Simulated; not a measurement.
# CsScCl3: one candidate structure, part 2 of 4

Where does CsScCl3 go from the start given, CeGa3Cu type (I4mm, No. 107)?

DFT PBE, scalar-relativistic, plane waves, PAW.

### Step 3. A loose first relaxation

input.yaml

```yaml
crystal:
  lattice:
    - [-2.4224815923, 2.4224815923, 5.9509790935]
    - [2.4224815923, -2.4224815923, 5.9509790935]
    - [2.4224815923, 2.4224815923, -5.9509790935]
  atoms:
    - { symbol: Cs, position: [0.1365, 0.1365, 0.0] }
    - { symbol: Sc, position: [0.5221, 0.5221, 0.0] }
    - { symbol: Cl, position: [0.8858, 0.3858, 0.5] }
    - { symbol: Cl, position: [0.3858, 0.8858, 0.5] }
    - { symbol: Cl, position: [0.7504, 0.7504, 0.0] }
basis:
  ecutwfc: 420
kpoints:
  mp_grid: { grid: [6, 6, 6] }
hamiltonian:
  xc: pbe
scf:
  occupations: { method: gaussian, width: 0.1 }
  lower_state_search: "off"
output:
  forces: true
  stress: true
  eigenvalues: true
relax:
  adjacent_minimum: "off"
  f_tol: 0.04
  max_steps: 70
  cell: { stress_tol: 0.4 }
```

Command:

```
> dft run input.yaml --threads 1 --pin off --max-ram 2560MiB --backend cpu --events-out ev --progress --plain --runs-dir out
```

Output:

```text
Warning: RAYON_NUM_THREADS=1 ignored (pool sized by the plan → 1); use --threads N
basis.fft_grid_basis auto: the FFT boxes are laid along the combinations [[1, 0, 1], [0, 1, 1], [0, 0, 1]] of the cell's own vectors, 4.845, 4.845 and 6.867 Å long. The dense box has 36×36×48 points. Along the cell's own vectors, as sized, it would have 48×48×48, 1.78 times as many. Of the 8 symmetry operations that the crystal satisfies within crystal.symmetry.tolerance (time reversal apart; of a slab, those that keep its plane) the dense box along the cell's own vectors carries 8, and the one as laid loses 6 of those. basis.fft_grid_basis: typed keeps the cell's own vectors: state it where this run's energies or levels are differenced outside the engine with another run's, or held beside a run that keeps those vectors.
Engine: dft, aarch64-unknown-linux-gnu
Pseudopotentials: kind: paw
Pseudopotential: Cs, paw, valence charge 9, recommended cutoff 420 eV (normal), Cs.paw
Pseudopotential: Sc, paw, valence charge 11, recommended cutoff 420 eV (normal), Sc.paw
Pseudopotential: Cl, paw, valence charge 7, recommended cutoff 420 eV (normal), Cl.paw
Functional definition: PBE
  parameter kappa = 0.804
  parameter beta = 0.06672455060314922
  exchange = pbe_x(kappa = kappa, mu = beta*pi^2/3)
  correlation = pbe_c(beta = beta)
Crystal: 5 atoms, lattice volume = 139.691 Å³
Basis set: ecut = 420 eV, 2751 PW (Γ), FFT grids on a1+a3, a2+a3, a3, exchange–correlation on 72×72×96 points (8 copies of the dense FFT grid, shifted against one another)
Bands: 26, of which v1, the nominal top of the filled ones, is band 21 counted from 1 (20 counted from 0)
Symmetry: 8 space group operations
Space group: I4mm (ITA 107), of the structure as read, at distance tolerance 5.2e-5 Å
k-points: 30 of 216 (time reversal used)
Non-local potential: Cs, projectors of the file, l = 0: 3, l = 1: 2, l = 2: 2, l = 3: 2
Non-local potential: Sc, projectors of the file, l = 0: 3, l = 1: 2, l = 2: 3, l = 3: 1
Non-local potential: Cl, projectors of the file, l = 0: 2, l = 1: 2, l = 2: 2
PAW form: soft (Blöchl's): semilocal exchange-correlation on the pseudo side does not see the compensation charge
PAW one-centre angular grid: Cs, 194 points (default); XC on 64 Gauss nodes
PAW one-centre angular grid: Sc, 590 points (default); XC on 64 Gauss nodes
PAW one-centre angular grid: Cl, 110 points (default); XC on 64 Gauss nodes
Initial density: superposition of atomic densities (neutral atoms: chi_scale 0, normalization atom), corrected by the library's trained network
Initial wavefunctions: pseudopotential atomic-orbital guess
Functional: x = pbe(κ = 0.804, μ = 0.2195149727645171), c = pbe(β = 0.06672455060314922)
SCF iter   1: F=—  HF=-11050.542684 eV  |F-HF|=—  |Δ(HF+E_count)|=         —  Δρ=9.99e-3  dr2=1.88e-1  ethr=1.77e-3  ⟨swp⟩=6.0  Hψ=3771  notcnv=0
preconditioner: auto → Kerker (q_TF=auto, 2.224 Å⁻¹)  [metal: Δε(μ)=0.024 eV  Ē_g=8.039 eV  σ=0.100 eV  W_gap=0.14  n_scr=32 (ndim 8)  ℏωp=17.5 eV  f_vac=0.002  D(μ)=10.48/eV (n_scr^D=114)]
SCF iter   2: F=—  HF=-11050.527083 eV  |F-HF|=—  |Δ(HF+E_count)|=   1.56e-2  Δρ=4.18e-3  dr2=5.50e-2  ethr=4.59e-4  ⟨swp⟩=2.0  Hψ=1148  notcnv=0
SCF iter   3: F=—  HF=-11050.520296 eV  |F-HF|=—  |Δ(HF+E_count)|=   6.79e-3  Δρ=1.80e-3  dr2=1.19e-2  ethr=1.34e-4  ⟨swp⟩=2.0  Hψ=907  notcnv=0
SCF iter   4: F=—  HF=-11050.518511 eV  |F-HF|=—  |Δ(HF+E_count)|=   1.79e-3  Δρ=6.94e-4  dr2=1.32e-3  ethr=2.91e-5  ⟨swp⟩=1.9  Hψ=816  notcnv=0
SCF iter   5: F=—  HF=-11050.518324 eV  |F-HF|=—  |Δ(HF+E_count)|=   1.87e-4  Δρ=2.52e-4  dr2=1.80e-4  ethr=3.23e-6  ⟨swp⟩=2.5  Hψ=1159  notcnv=0
SCF iter   6: F=—  HF=-11050.518324 eV  |F-HF|=—  |Δ(HF+E_count)|=   5.53e-7  Δρ=7.08e-5  dr2=1.41e-5  ethr=4.39e-7  ⟨swp⟩=2.2  Hψ=1227  notcnv=0
SCF iter   7: F=—  HF=-11050.518330 eV  |F-HF|=—  |Δ(HF+E_count)|=   5.96e-6  Δρ=1.93e-5  dr2=8.93e-7  ethr=3.44e-8  ⟨swp⟩=2.0  Hψ=1270  notcnv=0
SCF iter   8: F=-11050.518331 eV  HF=-11050.518331 eV  |F-HF|=4.26e-8  |Δ(HF+E_count)|=   6.46e-7  Δρ=6.15e-6  dr2=8.32e-8  ethr=2.44e-10  ⟨swp⟩=3.5  Hψ=3462  notcnv=0
SCF 1 converged in 8 iterations: F = -11050.518331 eV  dr2 = 8.32e-8
relax step   1: F+E_penalty+E_count = -11050.51833112 eV  Δ(F+E_penalty+E_count) = +0.000e0 eV  max|allowed force component| = 4.100e0 eV/Å  Δτ_max = 0.0000 Å  P = -0.442 GPa  Ω = 139.691 Å³  (8 SCF iters, dr2 threshold 1.00e-7 eV, accepted)
Crystal: 5 atoms, lattice volume = 139.394 Å³
Basis set: ecut = 420 eV, 2719 PW (Γ), FFT grids on a1+a3, a2+a3, a3, exchange–correlation on 72×72×96 points (8 copies of the dense FFT grid, shifted against one another)
Initial density: handed on by an earlier stage of this run
Initial wavefunctions: those handed on with the density
iter 1 solved again at ethr=3.53e-4 eV; its pass at ethr=3.10e-3 eV (dr2=1.45e-1 eV) is discarded
SCF iter   1: F=—  HF=-11051.943788 eV  |F-HF|=—  |Δ(HF+E_count)|=         —  Δρ=9.58e-3  dr2=1.40e-1  ethr=3.53e-4  ⟨swp⟩=1.0  Hψ=4077  notcnv=0
preconditioner: auto → Kerker (q_TF=auto, 2.225 Å⁻¹)  [metal: Δε(μ)=0.011 eV  Ē_g=8.708 eV  σ=0.100 eV  W_gap=0.06  n_scr=32 (ndim 8)  ℏωp=17.5 eV  f_vac=0.003  D(μ)=9.37/eV (n_scr^D=102)]
SCF iter   2: F=—  HF=-11051.917679 eV  |F-HF|=—  |Δ(HF+E_count)|=   2.61e-2  Δρ=4.13e-3  dr2=2.67e-2  ethr=3.42e-4  ⟨swp⟩=2.2  Hψ=1072  notcnv=0
SCF iter   3: F=—  HF=-11051.913260 eV  |F-HF|=—  |Δ(HF+E_count)|=   4.42e-3  Δρ=1.83e-3  dr2=7.50e-3  ethr=6.51e-5  ⟨swp⟩=2.0  Hψ=1434  notcnv=0
SCF iter   4: F=—  HF=-11051.912353 eV  |F-HF|=—  |Δ(HF+E_count)|=   9.08e-4  Δρ=5.46e-4  dr2=1.24e-3  ethr=1.83e-5  ⟨swp⟩=2.7  Hψ=1155  notcnv=0
SCF iter   5: F=—  HF=-11051.912287 eV  |F-HF|=—  |Δ(HF+E_count)|=   6.56e-5  Δρ=2.39e-4  dr2=2.96e-4  ethr=3.02e-6  ⟨swp⟩=2.6  Hψ=1181  notcnv=0
SCF iter   6: F=—  HF=-11051.912255 eV  |F-HF|=—  |Δ(HF+E_count)|=   3.16e-5  Δρ=1.15e-4  dr2=4.11e-5  ethr=7.23e-7  ⟨swp⟩=2.3  Hψ=1126  notcnv=0
SCF iter   7: F=—  HF=-11051.912256 eV  |F-HF|=—  |Δ(HF+E_count)|=   3.88e-7  Δρ=4.51e-5  dr2=4.45e-6  ethr=1.00e-7  ⟨swp⟩=2.2  Hψ=1280  notcnv=0
SCF iter   8: F=—  HF=-11051.912257 eV  |F-HF|=—  |Δ(HF+E_count)|=   1.41e-6  Δρ=1.86e-5  dr2=5.49e-7  ethr=1.08e-8  ⟨swp⟩=2.0  Hψ=1384  notcnv=0
SCF iter   9: F=-11051.912257 eV  HF=-11051.912257 eV  |F-HF|=1.62e-8  |Δ(HF+E_count)|=   2.59e-7  Δρ=4.79e-6  dr2=7.46e-8  ethr=1.22e-9  ⟨swp⟩=5.9  Hψ=3361  notcnv=0
SCF 2 converged in 9 iterations: F = -11051.912257 eV  dr2 = 7.46e-8
relax step   2: F+E_penalty+E_count = -11051.91225746 eV  Δ(F+E_penalty+E_count) = -1.394e0 eV  max|allowed force component| = 2.712e0 eV/Å  Δτ_max = 0.1948 Å  P = -0.505 GPa  Ω = 139.394 Å³  energy of the carried Pulay correction = +1.027e-5 eV  (9 SCF iters, dr2 threshold 5.00e-7 eV, accepted)
Crystal: 5 atoms, lattice volume = 138.406 Å³
Basis set: ecut = 420 eV, 2711 PW (Γ), FFT grids on a1+a3, a2+a3, a3, exchange–correlation on 72×72×96 points (8 copies of the dense FFT grid, shifted against one another)
iter 1 solved again at ethr=3.96e-4 eV; its pass at ethr=3.10e-3 eV (dr2=1.62e-1 eV) is discarded
SCF iter   1: F=—  HF=-11052.951381 eV  |F-HF|=—  |Δ(HF+E_count)|=         —  Δρ=1.02e-2  dr2=1.62e-1  ethr=3.96e-4  ⟨swp⟩=1.0  Hψ=4179  notcnv=0
preconditioner: auto → Kerker (q_TF=auto, 2.228 Å⁻¹)  [metal: Δε(μ)=0.091 eV  Ē_g=9.261 eV  σ=0.100 eV  W_gap=0.46  n_scr=32 (ndim 8)  ℏωp=17.6 eV  f_vac=0.008  D(μ)=6.96/eV (n_scr^D=76)]
SCF iter   2: F=—  HF=-11052.916406 eV  |F-HF|=—  |Δ(HF+E_count)|=   3.50e-2  Δρ=4.76e-3  dr2=3.79e-2  ethr=3.96e-4  ⟨swp⟩=3.0  Hψ=1474  notcnv=0
SCF iter   3: F=—  HF=-11052.908540 eV  |F-HF|=—  |Δ(HF+E_count)|=   7.87e-3  Δρ=1.31e-3  dr2=5.00e-3  ethr=9.25e-5  ⟨swp⟩=2.5  Hψ=1314  notcnv=0
SCF iter   4: F=—  HF=-11052.907792 eV  |F-HF|=—  |Δ(HF+E_count)|=   7.47e-4  Δρ=4.71e-4  dr2=9.81e-4  ethr=1.22e-5  ⟨swp⟩=2.7  Hψ=1380  notcnv=0
SCF iter   5: F=—  HF=-11052.907694 eV  |F-HF|=—  |Δ(HF+E_count)|=   9.79e-5  Δρ=2.09e-4  dr2=2.03e-4  ethr=2.39e-6  ⟨swp⟩=2.6  Hψ=1299  notcnv=0
SCF iter   6: F=—  HF=-11052.907656 eV  |F-HF|=—  |Δ(HF+E_count)|=   3.80e-5  Δρ=8.85e-5  dr2=2.56e-5  ethr=4.95e-7  ⟨swp⟩=2.8  Hψ=1419  notcnv=0  defer=1
SCF iter   7: F=—  HF=-11052.907659 eV  |F-HF|=—  |Δ(HF+E_count)|=   2.72e-6  Δρ=3.11e-5  dr2=2.75e-6  ethr=6.25e-8  ⟨swp⟩=2.0  Hψ=1164  notcnv=0  defer=1
SCF iter   8: F=-11052.907660 eV  HF=-11052.907660 eV  |F-HF|=7.45e-8  |Δ(HF+E_count)|=   9.97e-7  Δρ=8.66e-6  dr2=2.48e-7  ethr=1.22e-9  ⟨swp⟩=6.9  Hψ=3515  notcnv=0
SCF 3 converged in 8 iterations: F = -11052.907660 eV  dr2 = 2.48e-7
relax step   3: F+E_penalty+E_count = -11052.90766018 eV  Δ(F+E_penalty+E_count) = -9.954e-1 eV  max|allowed force component| = 1.299e0 eV/Å  Δτ_max = 0.1963 Å  P = +0.459 GPa  Ω = 138.406 Å³  energy of the carried Pulay correction = +4.460e-5 eV  (8 SCF iters, dr2 threshold 5.00e-7 eV, accepted)
[... from here on, the SCF cycles and remarks between the steps are left out ...]
relax step   4: F+E_penalty+E_count = -11053.54423312 eV  Δ(F+E_penalty+E_count) = -6.366e-1 eV  max|allowed force component| = 7.285e-1 eV/Å  Δτ_max = 0.1963 Å  P = +1.318 GPa  Ω = 140.369 Å³  energy of the carried Pulay correction = -2.334e-5 eV  (8 SCF iters, dr2 threshold 5.00e-7 eV, accepted)
relax step   5: F+E_penalty+E_count = -11053.81642398 eV  Δ(F+E_penalty+E_count) = -2.722e-1 eV  max|allowed force component| = 2.170e-1 eV/Å  Δτ_max = 0.1949 Å  P = +0.817 GPa  Ω = 149.424 Å³  energy of the carried Pulay correction = -3.248e-4 eV  (9 SCF iters, dr2 threshold 5.00e-7 eV, accepted)
relax step   6: F+E_penalty+E_count = -11053.90422659 eV  Δ(F+E_penalty+E_count) = -8.780e-2 eV  max|allowed force component| = 4.642e-2 eV/Å  Δτ_max = 0.1614 Å  P = +0.234 GPa  Ω = 159.573 Å³  energy of the carried Pulay correction = -6.411e-4 eV  (10 SCF iters, dr2 threshold 5.00e-7 eV, accepted)
relax step   7: F+E_penalty+E_count = -11053.93301530 eV  Δ(F+E_penalty+E_count) = -2.879e-2 eV  max|allowed force component| = 9.126e-2 eV/Å  Δτ_max = 0.1099 Å  P = +0.169 GPa  Ω = 167.189 Å³  energy of the carried Pulay correction = -8.648e-4 eV  (10 SCF iters, dr2 threshold 5.00e-7 eV, accepted)
relax step   8: F+E_penalty+E_count = -11053.94511493 eV  Δ(F+E_penalty+E_count) = -1.210e-2 eV  max|allowed force component| = 6.631e-2 eV/Å  Δτ_max = 0.0432 Å  P = +0.049 GPa  Ω = 172.660 Å³  energy of the carried Pulay correction = -1.019e-3 eV  (10 SCF iters, dr2 threshold 5.00e-7 eV, accepted)
relax step   9: F+E_penalty+E_count = -11053.94826719 eV  Δ(F+E_penalty+E_count) = -3.152e-3 eV  max|allowed force component| = 4.681e-2 eV/Å  Δτ_max = 0.0320 Å  P = -0.020 GPa  Ω = 176.520 Å³  energy of the carried Pulay correction = -1.124e-3 eV  (10 SCF iters, dr2 threshold 2.75e-7 eV, accepted)
relax step  10: F+E_penalty+E_count = -11053.94860206 eV  Δ(F+E_penalty+E_count) = -3.349e-4 eV  max|allowed force component| = 2.375e-2 eV/Å  Δτ_max = 0.0190 Å  P = +0.013 GPa  Ω = 178.329 Å³  energy of the carried Pulay correction = -1.173e-3 eV  (10 SCF iters, dr2 threshold 1.37e-7 eV, accepted)
Basis set: ecut = 420 eV, 3483 PW (Γ), FFT grids on a1+a3, a2+a3, a3, exchange–correlation on 72×72×108 points (8 copies of the dense FFT grid, shifted against one another)
Initial wavefunctions: pseudopotential atomic-orbital guess (no wavefunctions were taken with the density)
iter 1 solved again at ethr=1.03e-7 eV; its pass at ethr=3.10e-3 eV (dr2=4.22e-5 eV) is discarded
SCF iter   1: F=—  HF=-11053.955757 eV  |F-HF|=—  |Δ(HF+E_count)|=         —  Δρ=3.48e-4  dr2=2.79e-5  ethr=1.03e-7  ⟨swp⟩=3.5  Hψ=6275  notcnv=0
preconditioner: auto → LDOS  [metal: Δε(μ)=0.006 eV  Ē_g=7.832 eV  σ=0.100 eV  W_gap=0.03  n_scr=32 (ndim 8)  ℏωp=13.9 eV  f_vac=0.186  D(μ)=11.02/eV (n_scr^D=110)  β→1.0]
SCF iter   2: F=—  HF=-11053.956592 eV  |F-HF|=—  |Δ(HF+E_count)|=   8.34e-4  Δρ=4.62e-5  dr2=2.93e-6  ethr=6.81e-8  ⟨swp⟩=2.0  Hψ=1403  notcnv=0
SCF iter   3: F=—  HF=-11053.956726 eV  |F-HF|=—  |Δ(HF+E_count)|=   1.35e-4  Δρ=2.60e-5  dr2=7.58e-7  ethr=7.14e-9  ⟨swp⟩=2.1  Hψ=1395  notcnv=0
SCF iter   4: F=—  HF=-11053.956726 eV  |F-HF|=—  |Δ(HF+E_count)|=   1.66e-7  Δρ=6.61e-6  dr2=8.09e-8  ethr=1.85e-9  ⟨swp⟩=2.3  Hψ=1401  notcnv=0
SCF iter   5: F=—  HF=-11053.956726 eV  |F-HF|=—  |Δ(HF+E_count)|=   7.80e-9  Δρ=3.38e-6  dr2=4.34e-8  ethr=1.97e-10  ⟨swp⟩=2.2  Hψ=1421  notcnv=0
SCF iter   6: F=—  HF=-11053.956726 eV  |F-HF|=—  |Δ(HF+E_count)|=   2.43e-9  Δρ=2.41e-6  dr2=2.27e-8  ethr=1.06e-10  ⟨swp⟩=1.9  Hψ=917  notcnv=0
SCF iter   7: F=—  HF=-11053.956726 eV  |F-HF|=—  |Δ(HF+E_count)|=   3.61e-9  Δρ=1.13e-6  dr2=5.04e-9  ethr=5.54e-11  ⟨swp⟩=2.0  Hψ=1018  notcnv=0
SCF iter   8: F=-11053.956726 eV  HF=-11053.956726 eV  |F-HF|=1.93e-10  |Δ(HF+E_count)|=  6.75e-10  Δρ=5.34e-7  dr2=1.23e-9  ethr=7.80e-12  ⟨swp⟩=4.3  Hψ=2806  notcnv=0
SCF 11 converged in 8 iterations: F = -11053.956726 eV  dr2 = 1.23e-9
relax step  11: F+E_penalty+E_count = -11053.95672606 eV  Δ(F+E_penalty+E_count) = -8.124e-3 eV  max|allowed force component| = 2.462e-2 eV/Å  Δτ_max = 0.0000 Å  P = +0.089 GPa  Ω = 178.329 Å³  stress off target by 1.64e-1 GPa  SCF on the basis re-selected at this cell (its energy is not comparable with the rows above)  (8 SCF iters)
basis re-selected at this cell: Δ(F+E_penalty+E_count) = -8.124e-3 eV, ΔP = +0.076 GPa vs the last step (what re-selecting the basis moved, of the pressure what is left beyond the Pulay correction that the steps carried, after the strain that the cell walked since its last selection, with what the two solves' SCF thresholds leave and, on support functions, any second-order correction that the steps lacked; it is no measure of the basis error at this ecutwfc). The dense FFT grid was sized anew with the basis: this SCF ran on 36×36×54 points, the steps before it on 36×36×48, so part of this shift can come from that change (see relax.cell in the input reference). This SCF's stress stands 1.64e-1 GPa from its target on what of the cell is left free (relax.cell.stress_tol is 4.00e-1 GPa) and its largest allowed force component is 2.46e-2 eV/Å (relax.f_tol is 4.00e-2 eV/Å): within both
SCF converged after 8 iterations
Free energy (F): -11053.956726 eV
Harris-Foulkes:  -11053.956726 eV  (|F-HF|=1.93e-10)
Internal energy: -11053.901587 eV  (E = F + TS)
E sigma→0 (E₀):  -11053.929157 eV
Entropy (-TS):   -0.055139 eV (-11.028 meV/atom)
Fermi energy:    5.816735 eV
--- Per-component energies (eV) ---
  E_band       = -365.674194
  E_kinetic    = 889.596406
  E_local      = -2753.290119  (includes V_loc(G=0)·N_el)
  E_nonlocal   = 200.030141
  E_hartree    = 1024.979379
  E_xc         = -601.298462
  E_vxc        = -623.301897  (∫ρ·V_xc dr)
  E_paw        = -8000.966201  (= ΣΔE_a)
  E_vpaw       = -128.667537  (= ΣTr[D̂ρ^β])
  E_aug_tail   = 0.000279  (compensation charges beyond the density's cutoff)
  E_ewald      = -1812.953010
  E_smearing   = -0.055139  (= −TS)
  E_closure    = -0.000000  (closes the sum)
  Σ components = -11053.956726   (vs F -11053.956726, Δ=0.00e0)
--- Forces (eV/Å), atoms counted from 1 ---
  atom   1  Cs     0.00000000     0.00000000    -0.00319026
  atom   2  Sc    -0.00000000     0.00000000    -0.02461572
  atom   3  Cl     0.00000000    -0.00000000     0.00742042
  atom   4  Cl    -0.00000000     0.00000000     0.00742042
  atom   5  Cl     0.00000000    -0.00000000     0.01298328
  max |Σ_I F_I| component: 1.81e-5 eV/Å
--- Stress (GPa, compression-positive) ---
        0.051594      -0.000000       0.000000
       -0.000000       0.051594      -0.000000
        0.000000      -0.000000       0.163530
  P = ⅓ Tr σ = 0.0889 GPa (0.889 kbar)
--- Band table (eV; the first three rows and the last of 30) ---
  k-point 0: bands = ["-45.3631", "-24.1107", "-24.0241", "-24.0241", "-17.9578", "-12.0711", "-11.6407", "-11.4176", "-4.8460", "-4.7850", "-4.7850", "-0.8364", "-0.8364", "-0.4789", "0.2087", "0.3367", "0.4553", "0.4553", "0.7793", "0.7793", "5.3881", "5.7445", "5.9078", "5.9078", "6.6600", "7.0253"]
  k-point 1: bands = ["-45.3631", "-24.1105", "-24.0277", "-24.0276", "-17.9527", "-11.9826", "-11.6513", "-11.4273", "-4.8420", "-4.8294", "-4.7410", "-1.1285", "-0.7659", "-0.4371", "0.0709", "0.1250", "0.1951", "0.4012", "0.6064", "0.8065", "5.8128", "5.8179", "5.9601", "6.1591", "7.2045", "7.4638"]
  k-point 2: bands = ["-45.3629", "-24.1101", "-24.0346", "-24.0346", "-17.9436", "-11.7907", "-11.6715", "-11.4343", "-4.9191", "-4.8437", "-4.8269", "-1.6894", "-0.7385", "-0.5811", "-0.3194", "-0.0676", "0.0075", "0.4671", "0.7076", "1.0467", "5.8652", "6.2924", "6.4660", "6.6056", "7.9185", "8.2363"]
  k-point 29: bands = ["-45.3631", "-24.1107", "-24.0241", "-24.0241", "-17.9576", "-12.0699", "-11.6408", "-11.4214", "-4.8220", "-4.7863", "-4.7863", "-0.8306", "-0.8306", "-0.3615", "-0.0415", "0.3490", "0.4719", "0.4719", "0.7706", "0.7706", "5.3934", "5.8036", "5.8036", "6.6605", "6.6780", "7.1734"]
--- Relaxed structure (10 steps of the walk, 10 accepted, 1 SCFs on fresh bases) ---
  F+E_penalty+E_count = -11053.95672606 eV   max|allowed force component| = 2.462e-2 eV/Å   (the final SCF, on the basis selected at the relaxed cell)
  cell:  # Å, volume = 178.3289 Å³
    - [-2.521162206901502, 2.5211622069015025, 7.0139092699064145]
    - [2.521162206901503, -2.5211622069015025, 7.0139092699064145]
    - [2.521162206901502, 2.5211622069015025, -7.0139092699064145]
  atoms:
    - { symbol: Cs, position: [0.14359899542566767, 0.1435989954256677, -3.76496964510648e-18] }
    - { symbol: Sc, position: [0.47636944740042225, 0.47636944740042225, -4.555616653063535e-17] }
    - { symbol: Cl, position: [0.9531738718497811, 0.4531738718497812, 0.49999999999999994] }
    - { symbol: Cl, position: [0.45317387184978114, 0.9531738718497811, 0.4999999999999999] }
    - { symbol: Cl, position: [0.6542838134743474, 0.6542838134743474, -7.846696499201488e-17] }
```

Wall time 2.2 min (1 thread of Arm Neoverse V2, shared host); peak memory 0.45 GiB.

Relaxation path:

```
step  energy from step 1 (eV/cell)  largest force component (eV/Å)  pressure (GPa)  volume (Å³)
   1                        0.0000                          4.0999           -0.44       139.69
   2                       -1.3939                          2.7125           -0.50       139.39
   3                       -2.3893                          1.2992            0.46       138.41
   4                       -3.0259                          0.7285            1.32       140.37
   5                       -3.2981                          0.2170            0.82       149.42
   6                       -3.3859                          0.0464            0.23       159.57
   7                       -3.4147                          0.0913            0.17       167.19
   8                       -3.4268                          0.0663            0.05       172.66
   9                       -3.4299                          0.0468           -0.02       176.52
  10                       -3.4303                          0.0237            0.01       178.33
  11                       -3.4384                          0.0246            0.09       178.33
```

Step 1 is the start. Step 11 repeats the geometry before it on a plane-wave basis chosen anew for that cell, so its energy need not be comparable with the rows above.

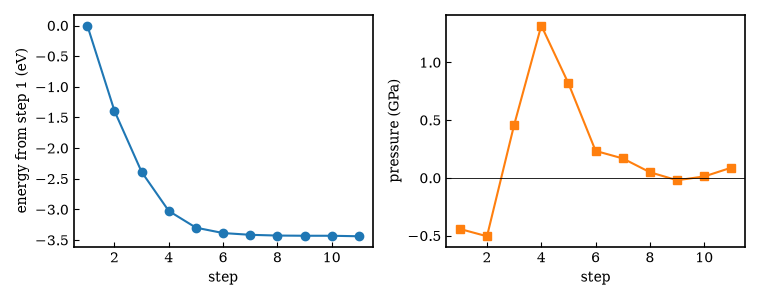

Energy and pressure along the relaxation.

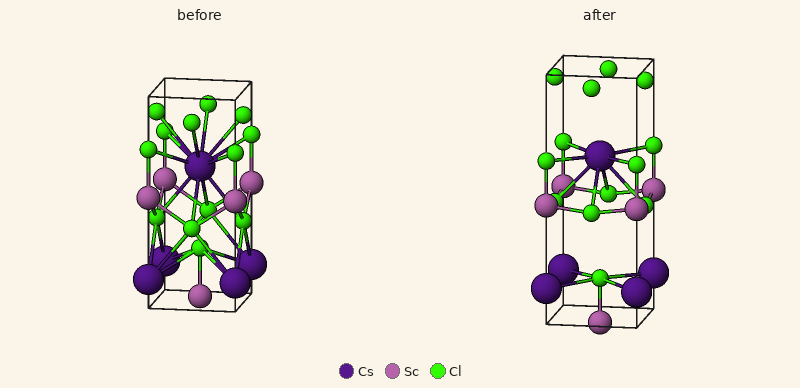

The structure before (left) and after (right) the relaxation, drawn at the same scale.

Lengths and angles in the start's conventional setting:

|  | before | after | change |
| --- | --- | --- | --- |
| a (Å) | 4.845 | 5.042 | +4.1 % |
| b (Å) | 4.845 | 5.042 | +4.1 % |
| c (Å) | 11.902 | 14.028 | +17.9 % |
| volume (Å³/atom) | 27.94 | 35.67 | +27.7 % |
| shortest distance (Å) | 2.717 | 2.496 | -8.2 % |
| space group (0.01 Å) | I4mm | I4mm | same |

Forces and stress were held to the start's 8 operations: a distortion of lower symmetry was not tested.

[end of part 2 of 4]
